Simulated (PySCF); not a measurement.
## SiClF: frequency calculation

System: SiClF.
Method: RKS PBE0-D4/def2-TZVP, density fitting (PySCF 2.14.0).

The geometry comes from this level: PBE0-D4/def2-TZVP.

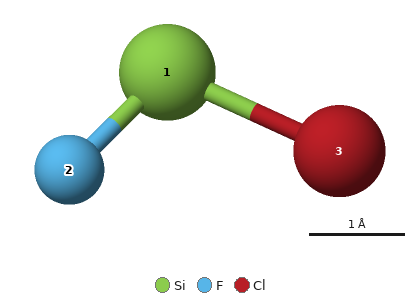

The structure (ball-and-stick view, seen at a tilt; atoms are numbered from 1 in the order of the input). Bond lengths as drawn: Cl–Si 2.08 Å and F–Si 1.60 Å.

Input:
```python
import json, numpy as np
from pyscf import gto, scf, dft, mp, cc
EV, BOHR = 27.211386245988, 0.529177210903
mol = gto.M(atom="""
Si 1.021577 0.402775 0.874019
F 1.256956 0.448388 -0.711088
Cl -0.395712 1.908567 1.094538
""", basis="def2-tzvp", charge=0, spin=0, max_memory=7225, verbose=0)
def mean_field(mol, dm=None):
    mf = dft.RKS(mol, xc="pbe0").density_fit()
    mf.conv_tol = 1e-9; mf.grids.level = 4
    mf.kernel(dm0=dm)
    if not mf.converged: mf = mf.newton().run(mf.mo_coeff, mf.mo_occ)
    assert mf.converged
    return mf
def d4(mol):
    from pyscf.dispersion.dftd4 import DFTD4Dispersion
    real = gto.M(atom=[(mol.atom_pure_symbol(i), mol.atom_coord(i)) for i in range(3)], unit='B', charge=mol.charge, spin=None, basis='def2-svp', verbose=0)
    r = DFTD4Dispersion(real, xc="pbe0", atm=True).get_dispersion(grad=True); return r["energy"], r["gradient"]
def energy_and_gradient(mol, dm=None):
    mf = mean_field(mol, dm); e, g = d4(mol)
    return mf, (mf.e_tot + e) * EV, (mf.nuc_grad_method().kernel()[:3] + g) * EV / BOHR
out = {}
from pyscf.hessian import thermo
mf = mean_field(mol); n = mol.natm; h = mf.Hessian().kernel(); x0 = mol.atom_coords()
for i in range(n):
    for a in range(3):
        g = []
        for s in (1, -1):
            x = x0.copy(); x[i, a] += s * 0.005; g.append(d4(mol.set_geom_(x, unit='B', inplace=False))[1])
        h[i, :, a, :] += (g[0] - g[1]) / 0.01
w = thermo.harmonic_analysis(mol, h, imaginary_freq=False)['freq_wavenumber']; r = w[w > 0] * 1.239842e-4; T = [298.15, 498.15, 698.15, 898.15]
print("Vibrations: " + " ".join(f"{a:.2f}" for a in w) + f" cm⁻¹, zero-point energy {r.sum() / 2:.6f} eV")
A = [r.sum() / 2 + 8.617333e-5 * t * np.log(1 - np.exp(-r / 8.617333e-5 / t)).sum() for t in T]
out.update(energy=(mf.e_tot + d4(mol)[0]) * EV, converged=True, hessian=(h.transpose(0, 2, 1, 3).reshape(3 * n, -1) * EV / BOHR**2).round(5).tolist(), temperatures=T, free_energy=A)
out['s2'] = mf.spin_square()[0]; out['nelec'] = mol.nelec
print(f"Total energy {out['energy']:.6f} eV, <S^2> {out['s2']:.4f}")
json.dump(out, open("out.json", "w"), default=float)
```

Launched with:
```bash
OMP_NUM_THREADS=4 python run.py
```

What the program printed:
```
Vibrations: 265.00 524.42 857.38 cm⁻¹, zero-point energy 0.102089 eV
Total energy -23111.091260 eV, <S^2> 0.0000
```

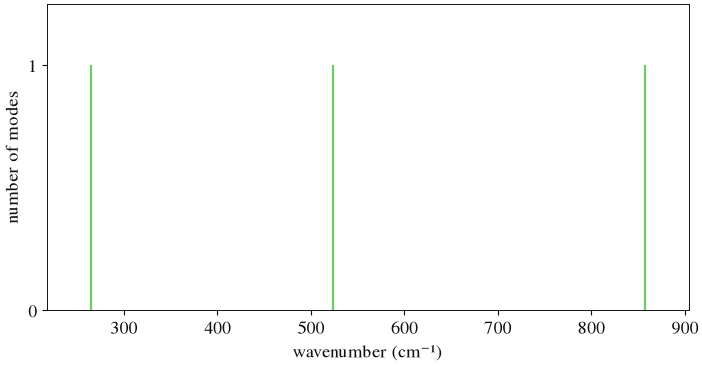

Harmonic vibrational wavenumbers from the force constants; neighbouring modes closer than 3 cm⁻¹ are counted in one stick. 3 modes from 265 to 857 cm⁻¹, none imaginary.

Summary:

```tsv
quantity	value
outcome	converged
total energy	−23111.0913 eV
hardware	4 threads of Arm Neoverse V1, 23 GiB of memory available, shared host
wall time	26 s (CPU time 88 s)
peak memory	1.4 GiB
```
